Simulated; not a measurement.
# Run report: C2H4ClF (charge +1), geometry relaxation

- system: C2H4ClF, charge +1, multiplicity 2
- method: HF/3-21G, UHF

The geometry was optimised with HF/3-21G.

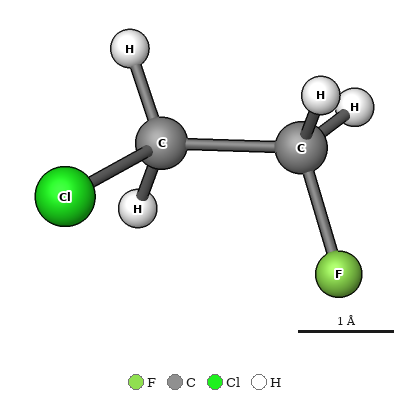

*The structure as given in the input (ball-and-stick view, seen at a tilt).*

Bond lengths as drawn: C–C 1.51 Å, C–Cl 1.88 Å, C–F 1.40 Å and C–H 1.07 to 1.08 Å.

Input:
```yaml
basis:
  gaussian:
    orbitals: 3-21G.json
crystal:
  periodic: [false, false, false]
  atoms:
    - symbol: F
      position_ang: [-1.352645, 0.471227, 1.024209]
    - symbol: C
      position_ang: [-0.130725, 0.686954, 0.376937]
    - symbol: C
      position_ang: [0.341096, -0.602776, -0.245132]
    - symbol: Cl
      position_ang: [-0.809750, -1.092509, -1.655149]
    - symbol: H
      position_ang: [-0.256001, 1.452571, -0.370237]
    - symbol: H
      position_ang: [0.596521, 1.010994, 1.109077]
    - symbol: H
      position_ang: [0.297171, -1.420430, 0.449875]
    - symbol: H
      position_ang: [1.314332, -0.506031, -0.689570]
total_charge: 1
magnetization:
  spin_polarized: true
  initial_magnetization: 1
hamiltonian:
  xc: hf
relax: {}
```

Run on 1 thread of Arm Neoverse V1, 24 GiB of memory available, shared host.

Launch command:
```bash
dft run molecule.yaml --threads 1 --pin off --max-ram 3480MiB --events-out events.jsonl --progress --plain --runs-dir runs
```

Log:
```
The last accepted step is kept in runs//last_step.txt (removed where the run ends without a failure and the disk answers)
Functional definition: HF
  name "HF"
  exchange = exact_x
  correlation = 0
617 factors; integrals over basis functions are off by at most 5.1e-4 eV
mean field evaluation 1: about -17233.4413 eV, gradient 2.6e1 eV
mean field evaluation 2: about -17233.4386 eV, gradient 2.6e1 eV
mean field evaluation 4: about -17236.5398 eV, gradient 2.6e0 eV
mean field evaluation 8: about -17236.7091 eV, gradient 8.5e-2 eV
mean field evaluation 16: about -17236.7220 eV, gradient 5.9e-1 eV
mean field evaluation 32: about -17236.7049 eV, gradient 4.2e-2 eV
mean field evaluation 64: about -17236.0362 eV, gradient 4.1e0 eV
mean field evaluation 96: about -17236.6452 eV, gradient 1.2e0 eV
mean field -17236.72447897 eV, -633.4379411308 hartree, gradient 7.1e-8 eV, S^2 0.754647; 2 other end points of the search recorded, 0 dependent functions left out
the calculation of the forces begins
reference -17236.72447897 eV, -633.4379411308 hartree; 21, 20 occupied and 27, 28 virtual orbitals, 617 factors
relax step   1: F+E_penalty+E_count = -17236.72447897 eV  Δ(F+E_penalty+E_count) = +0.000e0 eV  max|allowed force component| = 2.198e0 eV/Å  Δτ_max = 0.0000 Å  (234 SCF iters, accepted)
these checks for a lower state are left out or cut short: starts, cluster_reference, orbital_swaps, neighbouring_geometries, increment
617 factors; integrals over basis functions are off by at most 5.1e-4 eV
mean field evaluation 128: about -17236.8744 eV, gradient 1.9e-3 eV
mean field -17236.87437101 eV, -633.4434495616 hartree, gradient 8.5e-8 eV, S^2 0.755118; 0 other end points of the search recorded, 0 dependent functions left out
the calculation of the forces begins
reference -17236.87437101 eV, -633.4434495616 hartree; 21, 20 occupied and 27, 28 virtual orbitals, 617 factors
relax step   2: F+E_penalty+E_count = -17236.87437101 eV  Δ(F+E_penalty+E_count) = -1.499e-1 eV  max|allowed force component| = 1.212e0 eV/Å  Δτ_max = 0.0776 Å  (81 SCF iters, accepted)
these checks for a lower state are left out or cut short: starts, cluster_reference, orbital_swaps, neighbouring_geometries, increment
617 factors; integrals over basis functions are off by at most 5.3e-4 eV
mean field -17237.03935950 eV, -633.4495127768 hartree, gradient 8.0e-8 eV, S^2 0.757615; 0 other end points of the search recorded, 0 dependent functions left out
the calculation of the forces begins
reference -17237.03935950 eV, -633.4495127768 hartree; 21, 20 occupied and 27, 28 virtual orbitals, 617 factors
relax step   3: F+E_penalty+E_count = -17237.03935950 eV  Δ(F+E_penalty+E_count) = -1.650e-1 eV  max|allowed force component| = 1.106e0 eV/Å  Δτ_max = 0.1949 Å  (90 SCF iters, accepted)
these checks for a lower state are left out or cut short: starts, cluster_reference, orbital_swaps, neighbouring_geometries, increment
618 factors; integrals over basis functions are off by at most 5.2e-4 eV
mean field evaluation 160: about -17237.0660 eV, gradient 2.4e-5 eV
mean field -17237.06595774 eV, -633.4504902441 hartree, gradient 9.2e-6 eV, S^2 0.757218; 0 other end points of the search recorded, 0 dependent functions left out
the calculation of the forces begins
reference -17237.06595774 eV, -633.4504902441 hartree; 21, 20 occupied and 27, 28 virtual orbitals, 618 factors
relax step   4: F+E_penalty+E_count = -17237.06595774 eV  Δ(F+E_penalty+E_count) = -2.660e-2 eV  max|allowed force component| = 5.849e-1 eV/Å  Δτ_max = 0.1156 Å  (54 SCF iters, accepted)
these checks for a lower state are left out or cut short: starts, cluster_reference, orbital_swaps, neighbouring_geometries, increment
618 factors; integrals over basis functions are off by at most 5.2e-4 eV
mean field -17237.08619204 eV, -633.4512338408 hartree, gradient 2.5e-7 eV, S^2 0.757335; 0 other end points of the search recorded, 0 dependent functions left out
the calculation of the forces begins
reference -17237.08619204 eV, -633.4512338408 hartree; 21, 20 occupied and 27, 28 virtual orbitals, 618 factors
relax step   5: F+E_penalty+E_count = -17237.08619204 eV  Δ(F+E_penalty+E_count) = -2.023e-2 eV  max|allowed force component| = 3.465e-1 eV/Å  Δτ_max = 0.0400 Å  (80 SCF iters, accepted)
these checks for a lower state are left out or cut short: starts, cluster_reference, orbital_swaps, neighbouring_geometries, increment
618 factors; integrals over basis functions are off by at most 5.2e-4 eV
mean field -17237.09102663 eV, -633.4514115086 hartree, gradient 8.1e-6 eV, S^2 0.757330; 0 other end points of the search recorded, 0 dependent functions left out
the calculation of the forces begins
reference -17237.09102663 eV, -633.4514115086 hartree; 21, 20 occupied and 27, 28 virtual orbitals, 618 factors
relax step   6: F+E_penalty+E_count = -17237.09102663 eV  Δ(F+E_penalty+E_count) = -4.835e-3 eV  max|allowed force component| = 1.502e-1 eV/Å  Δτ_max = 0.0101 Å  (54 SCF iters, accepted)
these checks for a lower state are left out or cut short: starts, cluster_reference, orbital_swaps, neighbouring_geometries, increment
618 factors; integrals over basis functions are off by at most 5.2e-4 eV
mean field evaluation 192: about -17237.0926 eV, gradient 2.0e-5 eV
mean field -17237.09264684 eV, -633.4514710503 hartree, gradient 7.1e-6 eV, S^2 0.757337; 0 other end points of the search recorded, 0 dependent functions left out
the calculation of the forces begins
reference -17237.09264684 eV, -633.4514710503 hartree; 21, 20 occupied and 27, 28 virtual orbitals, 618 factors
relax step   7: F+E_penalty+E_count = -17237.09264684 eV  Δ(F+E_penalty+E_count) = -1.620e-3 eV  max|allowed force component| = 5.635e-2 eV/Å  Δτ_max = 0.0139 Å  (52 SCF iters, accepted)
these checks for a lower state are left out or cut short: starts, cluster_reference, orbital_swaps, neighbouring_geometries, increment
618 factors; integrals over basis functions are off by at most 5.2e-4 eV
mean field -17237.09275650 eV, -633.4514750803 hartree, gradient 7.4e-6 eV, S^2 0.757328; 0 other end points of the search recorded, 0 dependent functions left out
the calculation of the forces begins
reference -17237.09275650 eV, -633.4514750803 hartree; 21, 20 occupied and 27, 28 virtual orbitals, 618 factors
relax step   8: F+E_penalty+E_count = -17237.09275650 eV  Δ(F+E_penalty+E_count) = -1.097e-4 eV  max|allowed force component| = 2.046e-2 eV/Å  Δτ_max = 0.0032 Å  (55 SCF iters, accepted)
these checks for a lower state are left out or cut short: starts, cluster_reference, orbital_swaps, neighbouring_geometries, increment
618 factors; integrals over basis functions are off by at most 5.2e-4 eV
mean field -17237.09277164 eV, -633.4514756365 hartree, gradient 7.3e-6 eV, S^2 0.757331; 0 other end points of the search recorded, 0 dependent functions left out
the calculation of the forces begins
reference -17237.09277164 eV, -633.4514756365 hartree; 21, 20 occupied and 27, 28 virtual orbitals, 618 factors
relax step   9: F+E_penalty+E_count = -17237.09277164 eV  Δ(F+E_penalty+E_count) = -1.514e-5 eV  max|allowed force component| = 3.970e-3 eV/Å  Δτ_max = 0.0013 Å  (55 SCF iters, accepted)
618 factors; integrals over basis functions are off by at most 5.2e-4 eV
mean field evaluation 224: about -17237.0290 eV, gradient 3.3e-1 eV
mean field evaluation 256: about -17237.0542 eV, gradient 1.0e-1 eV
mean field evaluation 288: about -17232.8257 eV, gradient 2.1e1 eV
mean field evaluation 320: about -17237.0161 eV, gradient 5.1e-1 eV
mean field evaluation 352: about -17229.9660 eV, gradient 2.9e1 eV
mean field evaluation 384: about -17233.2449 eV, gradient 1.2e1 eV
```

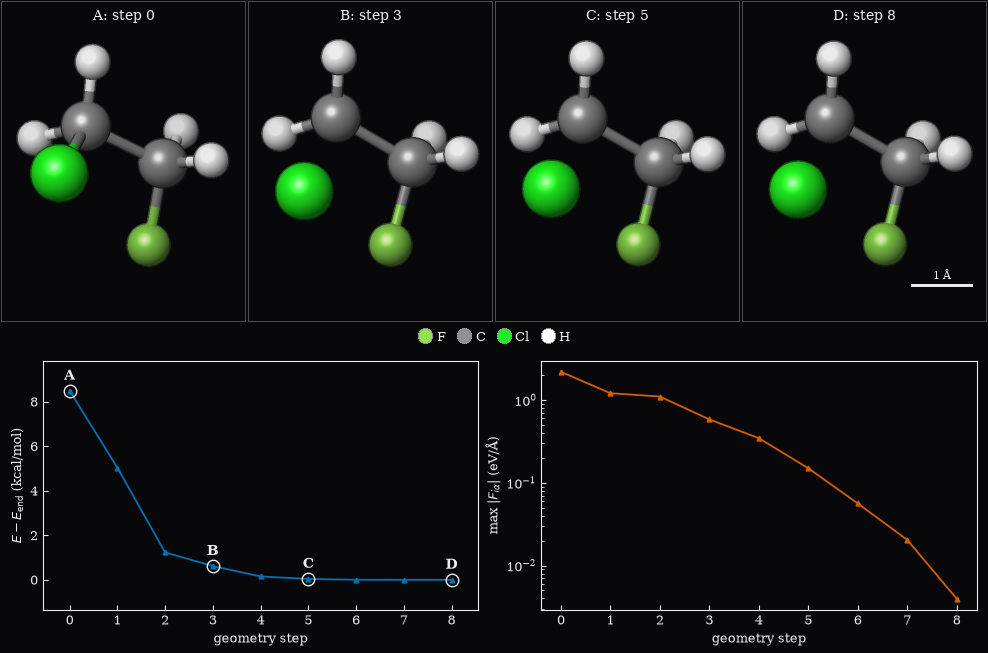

*Frames of the relaxation (ball-and-stick view, seen at a tilt) above the curves, on which the letters mark them (the first geometry is step 0 here and step 1 in the log).*

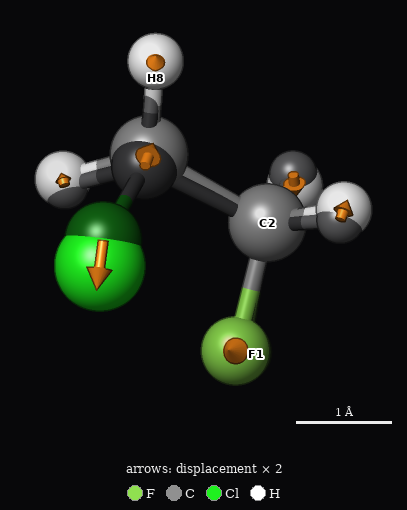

*Start (faint) and end (solid) with the displacements as orange arrows, magnified 2 times (ball-and-stick view, seen at a tilt). The two geometries are laid on each other by the best rigid fit.*

The energy falls by 8.49 kcal/mol in 8 geometry steps. The largest force component goes from 2.2 to 0.004 eV/Å. Cl4 moves most after the best rigid fit: 0.27 Å. Largest moves by element: Cl 0.27 Å, F 0.23 Å, C 0.20 Å, H 0.15 Å. Distances before and after: C3–Cl4 1.885 → 2.239 Å, C2–C3 1.508 → 1.494 Å, F1–C2 1.399 → 1.393 Å, C2–H6 1.082 → 1.087 Å. Among the angles that change: C2–C3–H8 112.2° → 119.7°, H7–C3–H8 111.9° → 117.9°, C2–C3–H7 111.8° → 117.3°. (Atoms are counted from 1 in the order of the input.)

```
mean field -17237.09277164 eV, -633.4514756365 hartree, gradient 7.3e-6 eV, S^2 0.757331; 5 other end points of the search recorded, 0 dependent functions left out
the calculation of the forces begins
reference -17237.09277164 eV, -633.4514756365 hartree; 21, 20 occupied and 27, 28 virtual orbitals, 618 factors
Total energy: -17237.09277164 eV, -633.4514756365 hartree
Atom 0 at    -1.395282     0.387705     0.808350 Å, force    -0.000176     0.001251     0.000661 eV/Å
Atom 1 at    -0.107817     0.711738     0.386984 Å, force     0.001113    -0.003434    -0.003970 eV/Å
Atom 2 at     0.498225    -0.551765    -0.130150 Å, force    -0.000530     0.002040    -0.002283 eV/Å
Atom 3 at    -1.075163    -1.128197    -1.614706 Å, force     0.001713    -0.001236     0.002028 eV/Å
Atom 4 at    -0.140675     1.492409    -0.352744 Å, force    -0.000914     0.001529     0.002117 eV/Å
Atom 5 at     0.502434     1.031577     1.228042 Å, force     0.000520     0.002551     0.001889 eV/Å
Atom 6 at     0.370734    -1.438610     0.462496 Å, force    -0.001637    -0.002296    -0.001647 eV/Å
Atom 7 at     1.347544    -0.504856    -0.788262 Å, force    -0.000088    -0.000405     0.001207 eV/Å
Dipole moment:     1.080951    -0.078921    -0.107136 e Å
```

Trajectory as extended XYZ (Å, eV, eV/Å), 9 frames, from step=1 to step=9:
```
8
Properties=species:S:1:pos:R:3:forces:R:3 step=1 energy=-17236.72448
F    -1.3526    0.4712    1.0242    0.2165  -0.2426  -0.3732
C    -0.1307    0.6870    0.3769   -0.5819   0.5552   0.0087
C     0.3411   -0.6028   -0.2451    1.1973   0.7364   2.1979
Cl   -0.8097   -1.0925   -1.6551   -0.9454  -0.4489  -1.0691
H    -0.2560    1.4526   -0.3702    0.0307   0.1147   0.0740
H     0.5965    1.0110    1.1091    0.1563  -0.1795  -0.1122
H     0.2972   -1.4204    0.4499   -0.1790  -0.3801  -0.2001
H     1.3143   -0.5060   -0.6896    0.1055  -0.1553  -0.5260
8
Properties=species:S:1:pos:R:3:forces:R:3 step=2 energy=-17236.87437
F    -1.3749    0.4448    0.9547    0.1372  -0.0305  -0.2128
C    -0.1297    0.7109    0.3783   -0.1997  -0.0481   0.1384
C     0.3725   -0.5881   -0.2084    1.2122   0.4383   1.0335
Cl   -0.8501   -1.1057   -1.6128   -0.9726  -0.3690  -0.9663
H    -0.2274    1.4929   -0.3573    0.0548  -0.0662   0.0269
H     0.5790    1.0064    1.1406    0.0024   0.0061   0.0104
H     0.3168   -1.4419    0.4481   -0.0521   0.0995  -0.0254
H     1.3137   -0.5193   -0.7432   -0.1822  -0.0301  -0.0047
8
Properties=species:S:1:pos:R:3:forces:R:3 step=3 energy=-17237.03936
F    -1.3926    0.4151    0.8727    0.2702   0.1610   0.0050
C    -0.1135    0.7267    0.3977   -0.5551  -0.5499  -0.4985
C     0.4387   -0.5643   -0.1578    1.1057   0.3800   0.3437
Cl   -1.0211   -1.1617   -1.6877    0.0921   0.0966   0.2519
H    -0.1752    1.5068   -0.3431    0.0490  -0.0187   0.0804
H     0.5516    1.0202    1.2023   -0.0221   0.0020   0.0637
H     0.3708   -1.4289    0.4829   -0.3690  -0.0354  -0.2754
H     1.3413   -0.5139   -0.7670   -0.5707  -0.0356   0.0292
8
Properties=species:S:1:pos:R:3:forces:R:3 step=4 energy=-17237.06596
F    -1.4108    0.3783    0.7910    0.4640   0.1830  -0.0321
C    -0.1117    0.7284    0.3928    0.0071  -0.5849  -0.0398
C     0.5169   -0.5474   -0.1133    0.2125  -0.1080  -0.5447
Cl   -1.0999   -1.1258   -1.6110    0.0351   0.0019   0.0268
H    -0.1452    1.5054   -0.3529    0.0270  -0.0656   0.0712
H     0.5039    1.0370    1.2366   -0.2162   0.0996   0.0251
H     0.3794   -1.4548    0.4624    0.0270   0.3693  -0.0580
H     1.3674   -0.5211   -0.8056   -0.5565   0.1045   0.5515
8
Properties=species:S:1:pos:R:3:forces:R:3 step=5 energy=-17237.08619
F    -1.3999    0.3944    0.8242    0.1871   0.0364  -0.0450
C    -0.1130    0.7194    0.3896   -0.0158  -0.2996  -0.0881
C     0.4899   -0.5561   -0.1362    0.2484   0.0273  -0.0111
Cl   -1.0605   -1.1238   -1.6177   -0.0188  -0.0092  -0.0159
H    -0.1578    1.4959   -0.3547    0.0380  -0.0155   0.0392
H     0.5136    1.0329    1.2206   -0.0662   0.0343   0.0092
H     0.3686   -1.4475    0.4604   -0.0262   0.1851  -0.0764
H     1.3591   -0.5151   -0.7862   -0.3465   0.0412   0.1883
8
Properties=species:S:1:pos:R:3:forces:R:3 step=6 energy=-17237.09103
F    -1.3957    0.3945    0.8213    0.0443  -0.0094  -0.0104
C    -0.1103    0.7157    0.3900    0.0085  -0.1502  -0.0911
C     0.4917   -0.5552   -0.1350    0.0970   0.0439   0.0623
Cl   -1.0616   -1.1274   -1.6208   -0.0173   0.0004   0.0013
H    -0.1514    1.4922   -0.3539    0.0291   0.0114   0.0210
H     0.5088    1.0342    1.2247   -0.0126   0.0053  -0.0090
H     0.3685   -1.4428    0.4617   -0.0165   0.0752  -0.0456
H     1.3500   -0.5112   -0.7881   -0.1325   0.0234   0.0715
8
Properties=species:S:1:pos:R:3:forces:R:3 step=7 energy=-17237.09265
F    -1.3943    0.3888    0.8106   -0.0312  -0.0169   0.0056
C    -0.1082    0.7120    0.3875    0.0361  -0.0281  -0.0323
C     0.4983   -0.5528   -0.1314   -0.0331   0.0276   0.0564
Cl   -1.0742   -1.1262   -1.6150    0.0029  -0.0032  -0.0010
H    -0.1430    1.4905   -0.3543    0.0083   0.0154   0.0067
H     0.5023    1.0330    1.2278    0.0086   0.0014  -0.0074
H     0.3702   -1.4396    0.4615   -0.0002   0.0016  -0.0070
H     1.3490   -0.5057   -0.7868    0.0084   0.0022  -0.0210
8
Properties=species:S:1:pos:R:3:forces:R:3 step=8 energy=-17237.09276
F    -1.3949    0.3883    0.8088   -0.0136  -0.0037   0.0054
C    -0.1077    0.7121    0.3876    0.0093  -0.0124  -0.0205
C     0.4981   -0.5517   -0.1305   -0.0131   0.0050   0.0121
Cl   -1.0743   -1.1292   -1.6149   -0.0008   0.0025   0.0010
H    -0.1407    1.4921   -0.3528    0.0012   0.0075   0.0049
H     0.5023    1.0320    1.2287    0.0044   0.0025  -0.0005
H     0.3700   -1.4387    0.4618    0.0032  -0.0018   0.0011
H     1.3471   -0.5049   -0.7886    0.0094   0.0004  -0.0034
8
Properties=species:S:1:pos:R:3:forces:R:3 step=9 energy=-17237.09277
F    -1.3953    0.3877    0.8084   -0.0002   0.0013   0.0007
C    -0.1078    0.7117    0.3870    0.0011  -0.0034  -0.0040
C     0.4982   -0.5518   -0.1301   -0.0005   0.0020  -0.0023
Cl   -1.0752   -1.1282   -1.6147    0.0017  -0.0012   0.0020
H    -0.1407    1.4924   -0.3527   -0.0009   0.0015   0.0021
H     0.5024    1.0316    1.2280    0.0005   0.0026   0.0019
H     0.3707   -1.4386    0.4625   -0.0016  -0.0023  -0.0016
H     1.3475   -0.5049   -0.7883   -0.0001  -0.0004   0.0012
```

Results in brief:

```csv
quantity,value
outcome,converged
total energy,−633.451476 hartree
basis functions,48
largest force,0.005 eV/Å
⟨S²⟩,0.757
SCF solution under orbital rotations,stable
wall time,15 s
peak memory,0.11 GiB
```
